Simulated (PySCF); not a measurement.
# C₄H₇BO: core binding energies at several levels of theory, part 2 of 3

PySCF 2.14.0. Atoms count from 0.

### 5 Core-electron binding energies: PBE0, X2C

What the job is given:

```
{"job": {"kind": "xps", "xc": "PBE0"}, "charge": 0, "multiplicity": 1}
B      2.425902    -0.346678     0.678249
C      1.027898    -0.562152     0.041745
O      0.258503     0.594845    -0.108986
C     -0.986367     0.368404    -0.688899
C     -2.171578     0.073788     0.163040
C     -2.092605     1.275849    -0.337541
H      2.816452     0.742648     1.021729
H      3.130801    -1.318368     0.830870
H      1.185933    -1.088409    -0.930881
H      0.505771    -1.331441     0.661205
H     -0.896128    -0.065459    -1.702330
H     -2.695008    -0.640457     0.794898
H     -2.497162     2.280957    -0.433711
```

With the program's defaults for keys left out, this is: delta-SCF UKS PBE0, pcX-2 on the ionised atom, pcseg-1 elsewhere, spin-free X2C.

What it wrote:

```text
ground state, core basis on atom 0 (B), 150 functions
  cycle   1  E = -256.28183420  |g| = 5.06e-01
  cycle   2  E = -256.23374953  |g| = 7.27e-01
  cycle   3  E = -256.33573068  |g| = 7.93e-02
  cycle   4  E = -256.33685946  |g| = 3.06e-02
  cycle   5  E = -256.33707203  |g| = 1.09e-02
  cycle   6  E = -256.33709833  |g| = 3.69e-03
  cycle   7  E = -256.33710166  |g| = 6.03e-04
  cycle   8  E = -256.33710161  |g| = 1.51e-04
  E(ground) = -256.33701092 Eh
hole in B 1s of atom 0
  cycle   1  E = -248.73543043  |g| = 1.15e+00
  cycle   2  E = -247.00042487  |g| = 1.78e+00
  cycle   3  E = -248.94628103  |g| = 5.43e-01
  cycle   4  E = -249.12180385  |g| = 1.55e-01
  cycle   5  E = -249.13590881  |g| = 1.34e-01
  cycle   6  E = -249.14484985  |g| = 4.59e-02
  cycle   7  E = -249.14534875  |g| = 7.19e-02
  cycle   8  E = -249.14674599  |g| = 5.91e-02
  cycle   9  E = -249.14847002  |g| = 4.74e-02
  cycle  10  E = -249.14992190  |g| = 2.29e-02
  cycle  11  E = -249.15019601  |g| = 8.10e-03
  cycle  12  E = -249.15023291  |g| = 3.14e-03
  cycle  13  E = -249.15025009  |g| = 1.04e-03
  cycle  14  E = -249.15025445  |g| = 8.23e-04
  cycle  15  E = -249.15025730  |g| = 4.38e-04
  E(ion) = -249.15017749 Eh   <S^2> = 1.2017   hole on atom = 1.000   binding energy = 195.564 eV
ground state, core basis on atom 1 (C), 150 functions
  cycle   1  E = -256.34546443  |g| = 5.83e-02
  cycle   2  E = -256.34546184  |g| = 1.54e-02
  cycle   3  E = -256.34546258  |g| = 1.53e-02
  cycle   4  E = -256.34551267  |g| = 1.87e-03
  cycle   5  E = -256.34551362  |g| = 3.75e-04
  E(ground) = -256.34543993 Eh
hole in C 1s of atom 1
  cycle   1  E = -245.09350934  |g| = 1.51e+00
  cycle   2  E = -244.39586962  |g| = 1.84e+00
  cycle   3  E = -245.60033482  |g| = 3.22e-01
  cycle   4  E = -245.63932810  |g| = 1.18e-01
  cycle   5  E = -245.64549041  |g| = 4.81e-02
  cycle   6  E = -245.64647272  |g| = 1.72e-02
  cycle   7  E = -245.64662490  |g| = 3.15e-03
  cycle   8  E = -245.64663094  |g| = 2.26e-03
  cycle   9  E = -245.64663397  |g| = 8.08e-04
  cycle  10  E = -245.64663457  |g| = 2.19e-04
  E(ion) = -245.64658389 Eh   <S^2> = 0.7643   hole on atom = 1.000   binding energy = 291.131 eV
ground state, core basis on atom 2 (O), 150 functions
  cycle   1  E = -256.37398650  |g| = 9.08e-02
  cycle   2  E = -256.37386570  |g| = 3.72e-02
  cycle   3  E = -256.37382597  |g| = 4.05e-02
  cycle   4  E = -256.37410768  |g| = 2.62e-03
  cycle   5  E = -256.37410981  |g| = 6.28e-04
  cycle   6  E = -256.37410911  |g| = 2.21e-04
  E(ground) = -256.37409295 Eh
hole in O 1s of atom 2
  cycle   1  E = -235.80232504  |g| = 2.24e+00
  cycle   2  E = -235.24814889  |g| = 2.26e+00
  cycle   3  E = -236.55585831  |g| = 4.27e-01
  cycle   4  E = -236.60522862  |g| = 2.09e-01
  cycle   5  E = -236.62611048  |g| = 4.29e-02
  cycle   6  E = -236.62677994  |g| = 1.11e-02
  cycle   7  E = -236.62683340  |g| = 4.42e-03
  cycle   8  E = -236.62684306  |g| = 1.37e-03
  cycle   9  E = -236.62684410  |g| = 3.74e-04
  E(ion) = -236.62680055 Eh   <S^2> = 0.7589   hole on atom = 1.000   binding energy = 537.351 eV
ground state, core basis on atom 3 (C), 150 functions
  cycle   1  E = -256.34840068  |g| = 7.54e-02
  cycle   2  E = -256.34787645  |g| = 7.30e-02
  cycle   3  E = -256.34874709  |g| = 2.22e-02
  cycle   4  E = -256.34883284  |g| = 4.67e-03
  cycle   5  E = -256.34883707  |g| = 5.45e-04
  cycle   6  E = -256.34883795  |g| = 2.27e-04
  E(ground) = -256.34867617 Eh
hole in C 1s of atom 3
  cycle   1  E = -245.06362334  |g| = 1.52e+00
  cycle   2  E = -244.31465597  |g| = 1.93e+00
  cycle   3  E = -245.57981973  |g| = 3.16e-01
  cycle   4  E = -245.61751204  |g| = 8.58e-02
  cycle   5  E = -245.62061212  |g| = 2.87e-02
  cycle   6  E = -245.62096774  |g| = 1.23e-02
  cycle   7  E = -245.62104540  |g| = 2.98e-03
  cycle   8  E = -245.62105376  |g| = 1.40e-03
  cycle   9  E = -245.62105548  |g| = 8.80e-04
  cycle  10  E = -245.62105626  |g| = 2.78e-04
  E(ion) = -245.62093783 Eh   <S^2> = 0.7664   hole on atom = 1.000   binding energy = 291.917 eV
ground state, core basis on atom 4 (C), 150 functions
  cycle   1  E = -256.34671518  |g| = 6.06e-02
  cycle   2  E = -256.34661342  |g| = 2.85e-02
  cycle   3  E = -256.34658765  |g| = 2.99e-02
  cycle   4  E = -256.34680152  |g| = 4.25e-03
  cycle   5  E = -256.34680605  |g| = 2.68e-04
  E(ground) = -256.34693701 Eh
hole in C 1s of atom 4
  cycle   1  E = -245.10372281  |g| = 1.52e+00
  cycle   2  E = -243.08730162  |g| = 2.18e+00
  cycle   3  E = -245.49323973  |g| = 5.28e-01
  cycle   4  E = -245.62486518  |g| = 3.16e-01
  cycle   5  E = -245.66507393  |g| = 1.10e-01
  cycle   6  E = -245.67036599  |g| = 1.70e-02
  cycle   7  E = -245.67057728  |g| = 6.89e-03
  cycle   8  E = -245.67064093  |g| = 4.53e-03
  cycle   9  E = -245.67068214  |g| = 2.84e-03
  cycle  10  E = -245.67070984  |g| = 1.39e-03
  cycle  11  E = -245.67071333  |g| = 7.93e-04
  cycle  12  E = -245.67071416  |g| = 1.51e-04
  E(ion) = -245.67087914 Eh   <S^2> = 0.7904   hole on atom = 1.000   binding energy = 290.510 eV
```

Wall time 58 s (1 thread of Arm Neoverse N1, shared host); peak memory 0.58 GiB.

The holes in one table. −ε is the ground-state orbital energy:

| hole | stands for | environment | ΔSCF (eV) | −ε (eV) | ⟨S²⟩ |
| --- | --- | --- | --- | --- | --- |
| B1s on B0 | B0 | boron bonded to C, 2 H | 195.56 (doubtful) | 184.8 | 1.202 |
| C1s on C1 | C1 | sp3 CH2 bonded to B and O | 291.13 | 279.2 | 0.764 |
| O1s on O2 | O2 | ether oxygen | 537.35 | 523.0 | 0.759 |
| C1s on C3 | C3 | three-membered-ring carbon | 291.92 | 280.1 | 0.766 |
| C1s on C4 | C4, C5 | alkene CH | 290.51 | 279.0 | 0.790 |

Each hole run stands for the others of its class of like atoms.

Doubtful: the ion did not converge, its hole moved, or its ⟨S²⟩ is well above 0.75.

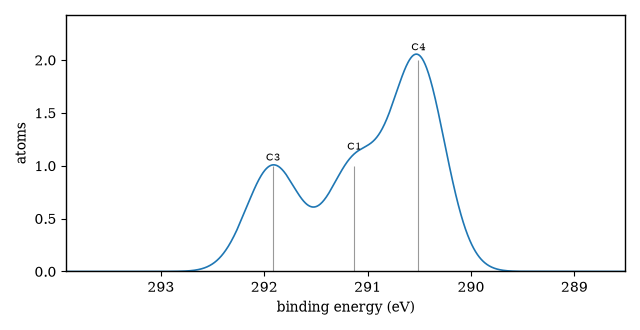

The C1s photoelectron lines, weighted by the number of atoms. Lines are broadened to a width of 0.60 eV (Gaussian).

### 6 Core-electron binding energies: PBE, X2C

Settings changed since step 5:

```diff
@@ -1,2 +1,2 @@
-{"job": {"kind": "xps", "xc": "PBE0"}, "charge": 0, "multiplicity": 1}
+{"job": {"kind": "xps", "xc": "PBE"}, "charge": 0, "multiplicity": 1}
 B      2.425902    -0.346678     0.678249
```

Method: delta-SCF UKS PBE, pcX-2 on the ionised atom, pcseg-1 elsewhere, spin-free X2C.

What it wrote:

```text
ground state, core basis on atom 0 (B), 150 functions
  cycle   1  E = -256.22934834  |g| = 6.10e-01
  cycle   2  E = -256.00932284  |g| = 1.20e+00
  cycle   3  E = -256.30937386  |g| = 1.81e-01
  cycle   4  E = -256.31607085  |g| = 5.73e-02
  cycle   5  E = -256.31661362  |g| = 3.38e-02
  cycle   6  E = -256.31688373  |g| = 1.05e-02
  cycle   7  E = -256.31691307  |g| = 1.98e-03
  cycle   8  E = -256.31691472  |g| = 4.98e-04
  E(ground) = -256.31679519 Eh
hole in B 1s of atom 0
  cycle   1  E = -248.72549593  |g| = 1.16e+00
  cycle   2  E = -246.45444533  |g| = 2.08e+00
  cycle   3  E = -248.92929488  |g| = 5.63e-01
  cycle   4  E = -248.96334974  |g| = 5.22e-01
  cycle   5  E = -249.06568176  |g| = 3.85e-01
  cycle   6  E = -249.15143640  |g| = 9.83e-02
  cycle   7  E = -249.10428735  |g| = 2.39e-01
  cycle   8  E = -249.14773809  |g| = 1.14e-01
  cycle   9  E = -249.15222285  |g| = 8.32e-02
  cycle  10  E = -249.15523876  |g| = 5.47e-02
  cycle  11  E = -249.15632115  |g| = 4.02e-02
  cycle  12  E = -249.15756900  |g| = 3.79e-03
  cycle  13  E = -249.15755246  |g| = 5.83e-03
  cycle  14  E = -249.15757760  |g| = 6.69e-04
  cycle  15  E = -249.15757692  |g| = 7.54e-04
  cycle  16  E = -249.15757782  |g| = 6.53e-05
  E(ion) = -249.15747389 Eh   <S^2> = 1.2165   hole on atom = 1.000   binding energy = 194.815 eV
ground state, core basis on atom 1 (C), 150 functions
  cycle   1  E = -256.32461666  |g| = 7.28e-02
  cycle   2  E = -256.32452988  |g| = 2.66e-02
  cycle   3  E = -256.32444269  |g| = 3.34e-02
  cycle   4  E = -256.32468172  |g| = 4.95e-03
  cycle   5  E = -256.32468862  |g| = 1.24e-03
  cycle   6  E = -256.32468793  |g| = 4.11e-04
  E(ground) = -256.32460186 Eh
hole in C 1s of atom 1
  cycle   1  E = -245.08415722  |g| = 1.52e+00
  cycle   2  E = -242.64735263  |g| = 2.65e+00
  cycle   3  E = -245.43296892  |g| = 6.57e-01
  cycle   4  E = -245.54878650  |g| = 4.81e-01
  cycle   5  E = -245.62924154  |g| = 1.63e-01
  cycle   6  E = -245.63881433  |g| = 4.63e-02
  cycle   7  E = -245.63986228  |g| = 1.08e-02
  cycle   8  E = -245.63988153  |g| = 9.05e-03
  cycle   9  E = -245.63992421  |g| = 1.06e-03
  cycle  10  E = -245.63992559  |g| = 5.49e-04
  cycle  11  E = -245.63992500  |g| = 1.89e-04
  E(ion) = -245.63987019 Eh   <S^2> = 0.7616   hole on atom = 1.000   binding energy = 290.746 eV
ground state, core basis on atom 2 (O), 150 functions
  cycle   1  E = -256.35226645  |g| = 1.13e-01
  cycle   2  E = -256.35174017  |g| = 6.26e-02
  cycle   3  E = -256.35128308  |g| = 8.10e-02
  cycle   4  E = -256.35242467  |g| = 5.09e-03
  cycle   5  E = -256.35242913  |g| = 1.65e-03
  cycle   6  E = -256.35242999  |g| = 7.69e-04
  cycle   7  E = -256.35243050  |g| = 6.80e-05
  E(ground) = -256.35240825 Eh
hole in O 1s of atom 2
  cycle   1  E = -235.78785421  |g| = 2.25e+00
  cycle   2  E = -234.15431997  |g| = 2.86e+00
  cycle   3  E = -236.38272587  |g| = 6.95e-01
  cycle   4  E = -236.49182874  |g| = 4.95e-01
  cycle   5  E = -236.60954828  |g| = 1.09e-01
  cycle   6  E = -236.61338048  |g| = 3.85e-02
  cycle   7  E = -236.61398175  |g| = 1.70e-02
  cycle   8  E = -236.61411444  |g| = 5.79e-03
  cycle   9  E = -236.61413021  |g| = 8.76e-04
  cycle  10  E = -236.61413073  |g| = 1.81e-04
  E(ion) = -236.61406460 Eh   <S^2> = 0.7571   hole on atom = 1.000   binding energy = 537.108 eV
ground state, core basis on atom 3 (C), 150 functions
  cycle   1  E = -256.32706825  |g| = 8.73e-02
  cycle   2  E = -256.32571621  |g| = 9.94e-02
  cycle   3  E = -256.32720175  |g| = 4.17e-02
  cycle   4  E = -256.32749114  |g| = 1.14e-02
  cycle   5  E = -256.32752226  |g| = 1.71e-03
  cycle   6  E = -256.32752288  |g| = 7.44e-04
  cycle   7  E = -256.32752261  |g| = 1.25e-04
  E(ground) = -256.32729767 Eh
hole in C 1s of atom 3
  cycle   1  E = -245.05699616  |g| = 1.53e+00
  cycle   2  E = -242.79247755  |g| = 2.70e+00
  cycle   3  E = -245.51372616  |g| = 4.64e-01
  cycle   4  E = -245.54675312  |g| = 4.17e-01
  cycle   5  E = -245.60868791  |g| = 1.33e-01
  cycle   6  E = -245.61537812  |g| = 3.29e-02
  cycle   7  E = -245.61578496  |g| = 1.99e-02
  cycle   8  E = -245.61598238  |g| = 4.52e-03
  cycle   9  E = -245.61599366  |g| = 1.35e-03
  cycle  10  E = -245.61599382  |g| = 3.67e-04
  E(ion) = -245.61582423 Eh   <S^2> = 0.7628   hole on atom = 1.000   binding energy = 291.474 eV
ground state, core basis on atom 4 (C), 150 functions
  cycle   1  E = -256.32547618  |g| = 7.55e-02
  cycle   2  E = -256.32494693  |g| = 5.16e-02
  cycle   3  E = -256.32446881  |g| = 6.66e-02
  cycle   4  E = -256.32556479  |g| = 1.26e-02
  cycle   5  E = -256.32560144  |g| = 1.06e-03
  cycle   6  E = -256.32560257  |g| = 4.44e-04
  E(ground) = -256.32575550 Eh
hole in C 1s of atom 4
  cycle   1  E = -245.09541852  |g| = 1.53e+00
  cycle   2  E = -241.83438857  |g| = 2.63e+00
  cycle   3  E = -245.31649628  |g| = 7.46e-01
  cycle   4  E = -245.50795054  |g| = 5.87e-01
  cycle   5  E = -245.64139555  |g| = 2.07e-01
  cycle   6  E = -245.66062725  |g| = 6.02e-02
  cycle   7  E = -245.66240915  |g| = 2.33e-02
  cycle   8  E = -245.66261265  |g| = 7.20e-03
  cycle   9  E = -245.66264232  |g| = 2.34e-03
  cycle  10  E = -245.66264573  |g| = 1.24e-03
  cycle  11  E = -245.66264742  |g| = 4.78e-04
  E(ion) = -245.66284955 Eh   <S^2> = 0.7770   hole on atom = 1.000   binding energy = 290.152 eV
```

Run time: 33 s. Hardware: 1 thread of Arm Neoverse N1, shared host; peak memory 0.58 GiB.

The holes in one table. −ε is the ground-state orbital energy:

```
     hole  stands for                 environment          ΔSCF (eV)  −ε (eV)   ⟨S²⟩
B1s on B0          B0      boron bonded to C, 2 H  194.82 (doubtful)    177.2  1.216
C1s on C1          C1   sp3 CH2 bonded to B and O             290.75    270.0  0.762
O1s on O2          O2                ether oxygen             537.11    510.6  0.757
C1s on C3          C3  three-membered-ring carbon             291.47    270.8  0.763
C1s on C4      C4, C5                   alkene CH             290.15    269.7  0.777
```

Each hole run stands for the others of its class of like atoms.

Doubtful: the ion did not converge, its hole moved, or its ⟨S²⟩ is well above 0.75.

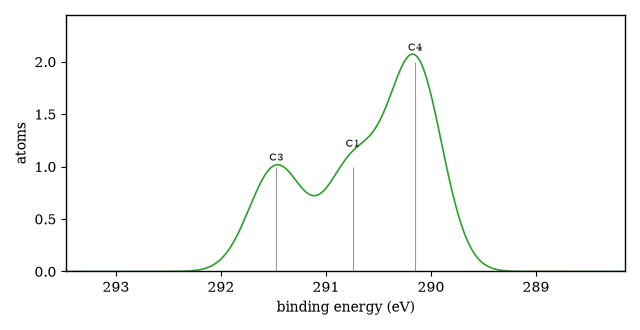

The C1s photoelectron lines, weighted by the number of atoms. Lines are broadened to a width of 0.60 eV (Gaussian).

### 7 Core holes by ΔSCF: HF, X2C

Settings changed since step 6:

```diff
@@ -1,2 +1,2 @@
-{"job": {"kind": "xps", "xc": "PBE"}, "charge": 0, "multiplicity": 1}
+{"job": {"kind": "xps", "xc": "HF"}, "charge": 0, "multiplicity": 1}
 B      2.425902    -0.346678     0.678249
```

Method: delta-SCF UKS HF, pcX-2 on the ionised atom, pcseg-1 elsewhere, spin-free X2C.

What it wrote:

```text
ground state, core basis on atom 0 (B), 150 functions
  cycle   1  E = -254.91254362  |g| = 5.65e-01
  cycle   2  E = -254.99393786  |g| = 2.81e-01
  cycle   3  E = -255.00977346  |g| = 7.97e-02
  cycle   4  E = -255.01161737  |g| = 1.46e-02
  cycle   5  E = -255.01169185  |g| = 3.93e-03
  cycle   6  E = -255.01169839  |g| = 1.04e-03
  cycle   7  E = -255.01169899  |g| = 3.60e-04
  E(ground) = -255.01169899 Eh
hole in B 1s of atom 0
  cycle   1  E = -247.40807304  |g| = 1.13e+00
  cycle   2  E = -247.27266348  |g| = 9.43e-01
  cycle   3  E = -247.70989549  |g| = 3.72e-01
  cycle   4  E = -247.78490528  |g| = 1.15e-01
  cycle   5  E = -247.79457378  |g| = 4.04e-02
  cycle   6  E = -247.79624474  |g| = 9.83e-03
  cycle   7  E = -247.79641231  |g| = 4.38e-03
  cycle   8  E = -247.79644308  |g| = 2.25e-03
  cycle   9  E = -247.79645305  |g| = 1.24e-03
  cycle  10  E = -247.79645631  |g| = 6.14e-04
  cycle  11  E = -247.79645718  |g| = 1.99e-04
  E(ion) = -247.79645718 Eh   <S^2> = 0.7761   hole on atom = 1.000   binding energy = 196.337 eV
ground state, core basis on atom 1 (C), 150 functions
  cycle   1  E = -255.02128080  |g| = 2.79e-02
  cycle   2  E = -255.02136969  |g| = 4.49e-03
  cycle   3  E = -255.02137460  |g| = 1.86e-03
  cycle   4  E = -255.02137550  |g| = 4.05e-04
  E(ground) = -255.02137550 Eh
hole in C 1s of atom 1
  cycle   1  E = -243.75959712  |g| = 1.49e+00
  cycle   2  E = -244.10045771  |g| = 7.94e-01
  cycle   3  E = -244.30338071  |g| = 1.25e-01
  cycle   4  E = -244.30959417  |g| = 3.50e-02
  cycle   5  E = -244.31035498  |g| = 1.79e-02
  cycle   6  E = -244.31085608  |g| = 1.08e-02
  cycle   7  E = -244.31115993  |g| = 4.86e-03
  cycle   8  E = -244.31122086  |g| = 1.82e-03
  cycle   9  E = -244.31122794  |g| = 7.94e-04
  cycle  10  E = -244.31122908  |g| = 4.09e-04
  E(ion) = -244.31122908 Eh   <S^2> = 0.7921   hole on atom = 1.000   binding energy = 291.438 eV
ground state, core basis on atom 2 (O), 150 functions
  cycle   1  E = -255.05328077  |g| = 3.69e-02
  cycle   2  E = -255.05339984  |g| = 7.97e-03
  cycle   3  E = -255.05340947  |g| = 4.44e-03
  cycle   4  E = -255.05341300  |g| = 4.70e-04
  E(ground) = -255.05341300 Eh
hole in O 1s of atom 2
  cycle   1  E = -234.48932457  |g| = 2.21e+00
  cycle   2  E = -234.97835779  |g| = 1.21e+00
  cycle   3  E = -235.30653428  |g| = 1.23e-01
  cycle   4  E = -235.31121417  |g| = 2.50e-02
  cycle   5  E = -235.31164069  |g| = 1.35e-02
  cycle   6  E = -235.31182777  |g| = 5.59e-03
  cycle   7  E = -235.31186747  |g| = 1.99e-03
  cycle   8  E = -235.31187181  |g| = 6.99e-04
  cycle   9  E = -235.31187241  |g| = 2.40e-04
  E(ion) = -235.31187241 Eh   <S^2> = 0.7704   hole on atom = 1.000   binding energy = 537.195 eV
ground state, core basis on atom 3 (C), 150 functions
  cycle   1  E = -255.02571910  |g| = 4.46e-02
  cycle   2  E = -255.02595565  |g| = 2.33e-02
  cycle   3  E = -255.02604985  |g| = 4.19e-03
  cycle   4  E = -255.02605407  |g| = 6.98e-04
  cycle   5  E = -255.02605428  |g| = 3.03e-04
  E(ground) = -255.02605428 Eh
hole in C 1s of atom 3
  cycle   1  E = -243.72443152  |g| = 1.50e+00
  cycle   2  E = -244.01434704  |g| = 8.97e-01
  cycle   3  E = -244.27427682  |g| = 1.39e-01
  cycle   4  E = -244.28275076  |g| = 3.17e-02
  cycle   5  E = -244.28364580  |g| = 1.92e-02
  cycle   6  E = -244.28421403  |g| = 1.23e-02
  cycle   7  E = -244.28460119  |g| = 6.21e-03
  cycle   8  E = -244.28471408  |g| = 2.11e-03
  cycle   9  E = -244.28472482  |g| = 6.62e-04
  cycle  10  E = -244.28472551  |g| = 3.56e-04
  E(ion) = -244.28472551 Eh   <S^2> = 0.8033   hole on atom = 1.000   binding energy = 292.286 eV
ground state, core basis on atom 4 (C), 150 functions
  cycle   1  E = -255.02376010  |g| = 2.93e-02
  cycle   2  E = -255.02386855  |g| = 6.68e-03
  cycle   3  E = -255.02387825  |g| = 3.55e-03
  cycle   4  E = -255.02388126  |g| = 5.17e-04
  cycle   5  E = -255.02388139  |g| = 2.29e-04
  E(ground) = -255.02388139 Eh
hole in C 1s of atom 4
  cycle   1  E = -243.77069852  |g| = 1.50e+00
  cycle   2  E = -244.05063024  |g| = 9.25e-01
  cycle   3  E = -244.33053603  |g| = 1.53e-01
  cycle   4  E = -244.34134436  |g| = 4.41e-02
  cycle   5  E = -244.34287425  |g| = 2.38e-02
  cycle   6  E = -244.34428733  |g| = 1.79e-02
  cycle   7  E = -244.34543429  |g| = 1.41e-02
  cycle   8  E = -244.34659207  |g| = 1.08e-02
  cycle   9  E = -244.34750279  |g| = 5.88e-03
  cycle  10  E = -244.34778349  |g| = 2.59e-03
  cycle  11  E = -244.34781526  |g| = 9.80e-04
  cycle  12  E = -244.34781826  |g| = 4.46e-04
  E(ion) = -244.34781826 Eh   <S^2> = 0.9764   hole on atom = 1.000   binding energy = 290.510 eV
```

Run time: 31 s. Hardware: 1 thread of Arm Neoverse N1, shared host; peak memory 0.58 GiB.

The holes in one table. −ε is the ground-state orbital energy:

```
     hole  stands for                 environment          ΔSCF (eV)  −ε (eV)   ⟨S²⟩
B1s on B0          B0      boron bonded to C, 2 H             196.34    206.9  0.776
C1s on C1          C1   sp3 CH2 bonded to B and O             291.44    306.4  0.792
O1s on O2          O2                ether oxygen             537.19    559.6  0.770
C1s on C3          C3  three-membered-ring carbon             292.29    307.5  0.803
C1s on C4      C4, C5                   alkene CH  290.51 (doubtful)    306.2  0.976
```

Each hole run stands for the others of its class of like atoms.

Doubtful: the ion did not converge, its hole moved, or its ⟨S²⟩ is well above 0.75.

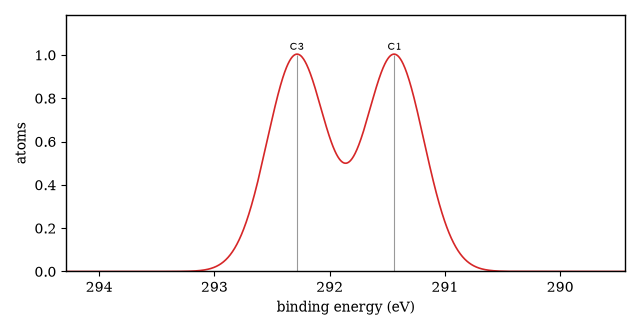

The C1s photoelectron lines, weighted by the number of atoms. Only 2 of the 4 C atoms are covered by sound results. Lines are broadened to a width of 0.60 eV (Gaussian).

(Part 2 of 3 ends here.)
